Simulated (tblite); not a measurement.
```xyz
17
charge 0, multiplicity 1
C     2.5381    0.4276   -0.1779
C     1.1570   -0.2095   -0.2813
C     0.2158    0.2924    0.8106
Si   -1.5166   -0.4976    0.7590
C    -2.3989   -0.0690   -0.8674
H     2.4669    1.5094   -0.2725
H     3.1942    0.0570   -0.9627
H     2.9917    0.2000    0.7848
H     1.2550   -1.2948   -0.2047
H     0.7326    0.0151   -1.2622
H     0.1328    1.3786    0.7314
H     0.6713    0.0925    1.7826
H    -1.3902   -1.9576    0.8727
H    -2.2992    0.0149    1.8925
H    -1.8701   -0.4723   -1.7266
H    -3.4040   -0.4802   -0.8819
H    -2.4834    1.0055   -1.0062
```

Work out the structure from the coordinates.

Formula C₄H₁₂Si. Its SMILES string is `CCC[SiH2]C`. It has no ring. Among its groups: Si–H bond. This geometry has C1 symmetry. Coordination: 4 C tetrahedral; 1 Si tetrahedral.

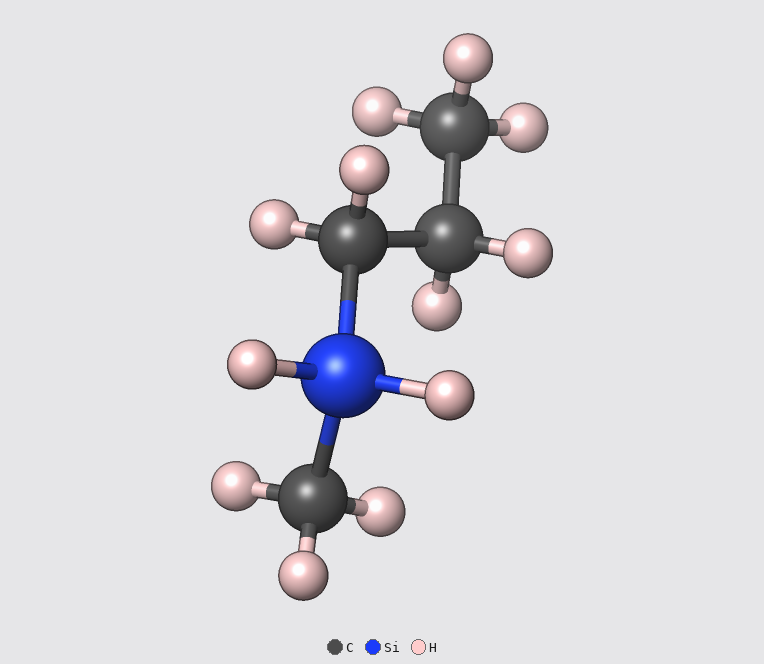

(Drawn from a calculation with tblite.)

The GFN2-xTB harmonic vibrations run behind this (17 atoms in its input) took 0.47 s on one thread of Arm Neoverse V1, with a peak memory of 0.18 GiB. The host was shared, so the time is rough.
